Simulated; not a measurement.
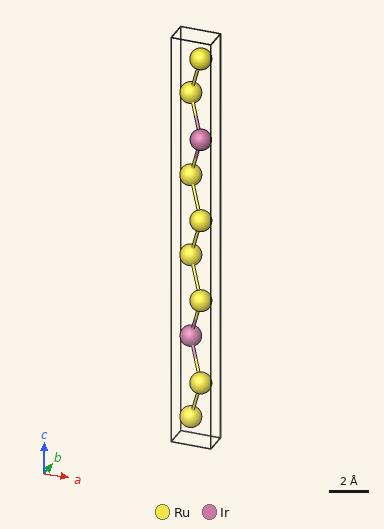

Ball-and-stick representation of a periodic structure, projected slightly off an axis. The edges of the conventional unit cell are marked.

IrRu$_{4}$, space group P6_3/mmc (No. 194), a = 2.727 Å, b = 2.727 Å, c = 21.592 Å, α = 90.00°, β = 90.00°, γ = 120.00°. The structure comes from a structure type filled with these elements by a generator (whether the compound takes this form wasn't checked). Earlier steps of the study, as a rule a relaxation of our own, may have changed the cell and positions, so they can lie some per cent off the listed ones. It was the input of a calculation with the program.

This one geometry was computed with an electronic-structure code (DFT, plane waves, PAW) at three levels of theory: r2SCAN, LDA and PBE.

Which level gives the highest pressure at this volume, and what does that say about its equilibrium volume?

Answer. Highest: PBE (0.0 GPa), which points to the largest equilibrium volume. Lowest, with the smallest volume: LDA (-16.5 GPa). Levels within 0.5 GPa of each other can't be told apart.

How does the band gap change with the level of theory?

Answer. All levels give a metal.

Collect the results in a table.

Answer.
| level | cutoff (eV) | k-mesh of the run's cell | gap (eV) | pressure (GPa) |
| --- | --- | --- | --- | --- |
| r2SCAN | 500 | 18×18×2 | metal | -6.7 |
| LDA | 420 | 18×18×2 | metal | -16.5 |
| PBE | 420 | 18×18×2 | metal | 0.0 |

Gaps are taken on the k-mesh, the band path or extra points of each run.

Wall times with 10 atoms in the input: LDA single point, 44 s; PBE single point, 44 s; r2SCAN single point, 67 s. They ran on 4 threads of Intel Xeon Platinum 8488C (Sapphire Rapids). Launch command: `dft run input.yaml --threads 4 --pin off --max-ram 8192MiB --backend cpu --events-out ev --progress --plain --runs-dir out`. The times give a sense of scale, and aren't a controlled comparison. The hosts were shared, so the times are rough. The program was a development build.
